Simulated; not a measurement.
# Layer-resolved density of states of three layers of honeycomb PAs

The density of states of three layers of honeycomb PAs, projected onto the atoms of each layer (PBE-D3(BJ), 24 × 24 k-points in the plane). Symbols along the top name the layers, the dashed line is the valence edge. The brightest or darkest 1 % of values share one colour.

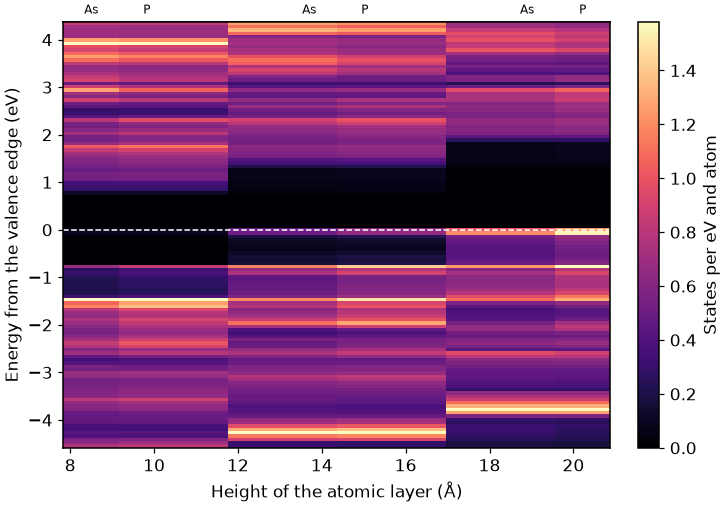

On this mesh of k-points the gap is 0.74 eV, and no layer has states in it. In the top 1 eV of the valence band the P layer at 20.2 Å has the most states per atom (0.80 per eV), in the lowest 1 eV of the conduction band several layers, among them the P one at 9.8 Å, (0.50). Whether such a sheet can be made isn't tested here.

Unless a measurement is named, the values are calculated.

Measured cost: 25 s on 2 threads of Intel Xeon 6975P-C (Granite Rapids), shared host (SCF and DOS, PBE-D3(BJ), AsP, 6 atoms, k-mesh 24×24×1, cutoff 420 eV).
